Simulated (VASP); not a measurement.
# Band structure of InSb(110)

InSb(110) as a slab 19 Å thick; a = 4.631 Å and b = 6.550 Å in the plane. These bands were calculated in VASP with the PBEsol functional (a plane-wave cutoff of 320 eV and 5 × 4 × 1 k-points). Dots are the computed points. Zero is the top of the valence band.

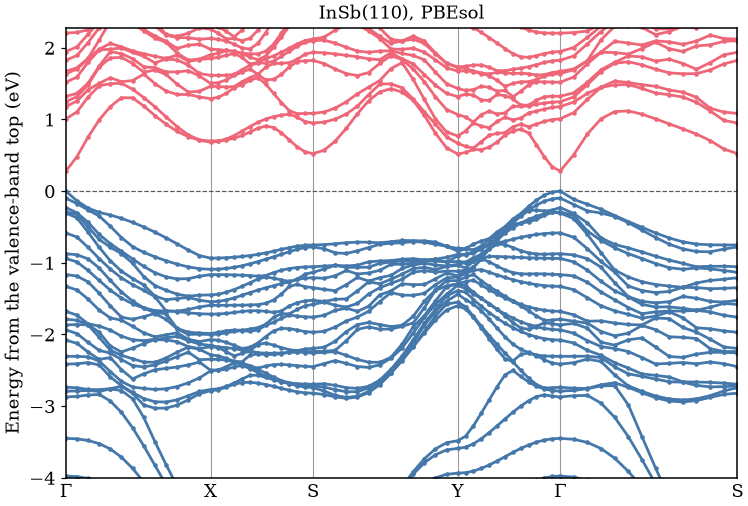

Both band edges lie at Γ on this path. The smallest gap on the path, 0.28 eV, is a vertical one to within 0.01 eV. Its gap isn't that of the bulk: the slab is thin and has surfaces. Spin–orbit coupling is left out.

```
point  highest filled (eV)  lowest empty (eV)  difference (eV)
    Γ                 0.00               0.28             0.28
    X                −0.94               0.68             1.62
    S                −0.75               0.52             1.27
    Y                −0.80               0.52             1.32
```

The run (VASP, SCF and bands, PBEsol, InSb, 18 atoms, k-mesh 5×4×1, cutoff 320 eV) took 2.2 min on 4 MPI ranks of Intel Xeon 6975P-C (Granite Rapids), shared host.
